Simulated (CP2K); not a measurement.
System: HPbNO₄, space group P1 (No. 1) (cell built by us, not taken from a database).

Structure:
```yaml
crystal:
  lattice:
    - [3.85724, 0.00000, 0.00000]
    - [0.17568, 4.33430, 0.00000]
    - [0.70265, 0.81828, 5.88638]
  atoms:
    - { symbol: H, position: [0.61511, 0.89559, 0.19844] }
    - { symbol: Pb, position: [0.64597, 0.44651, 0.91685] }
    - { symbol: N, position: [0.71474, 0.23810, 0.50058] }
    - { symbol: O, position: [0.16958, 0.47007, 0.77768] }
    - { symbol: O, position: [0.62919, 0.97045, 0.49845] }
    - { symbol: O, position: [0.56424, 0.92583, 0.03849] }
    - { symbol: O, position: [0.78022, 0.42250, 0.31951] }
```

Computed with CP2K 2026.2: DFT in Gaussian orbitals with a plane-wave density, no spin polarisation; energies at scaled volumes of the given cell, shape and fractions fixed, counted from the fit's minimum, third-order Birch-Murnaghan fit. Level: PBE.

| setting | value |
| --- | --- |
| k mesh | 7×6×5 |
| occupations | Fermi–Dirac |
| smearing width | 0.05 eV |
| potentials | GTH PBE with UZH TZVP basis |
| density cutoff | 8163 eV |
| program settings | ngrids 4, basis sets H TZVP-MOLOPT-PBE-GTH-q1, basis sets Pb TZVP-MOLOPT-PBE-GTH-q4, basis sets N TZVP-MOLOPT-PBE-GTH-q5, basis sets O TZVP-MOLOPT-PBE-GTH-q6 |

Describe the result: the energy against volume. The volume takes the values 13.22, 13.50, 13.78, 14.06, 14.34, 14.62, 14.90 Å³/atom.

A third-order Birch–Murnaghan fit gives V0 = 14.39 Å³/atom, B0 = 87.4 GPa and B′ = 5.2. The energy is 31.45 meV/atom at volume 13.22 Å³/atom and 4.52 meV/atom at 14.90 Å³/atom; the lowest computed point is at volume 14.34 Å³/atom (0.14 meV/atom).

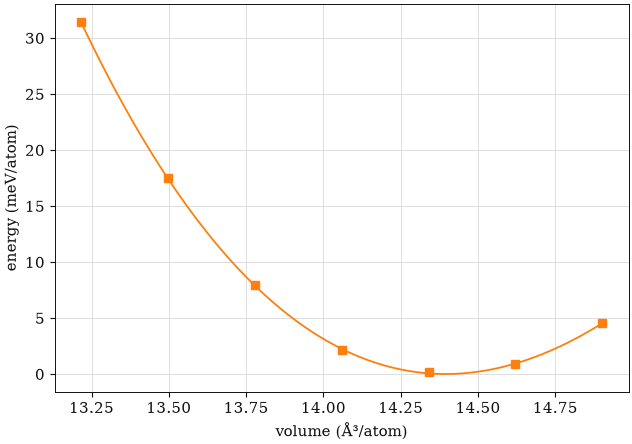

Caveats: spin-orbit coupling left out, heavy elements; shape and atomic fractions are frozen while scaling, which makes layered, chain and framework solids too stiff.

The PBE equation of state behind this (7 atoms in its input) took 9.2 min of wall time on 4 threads of Arm Neoverse N1. The host was shared, so the time is rough.
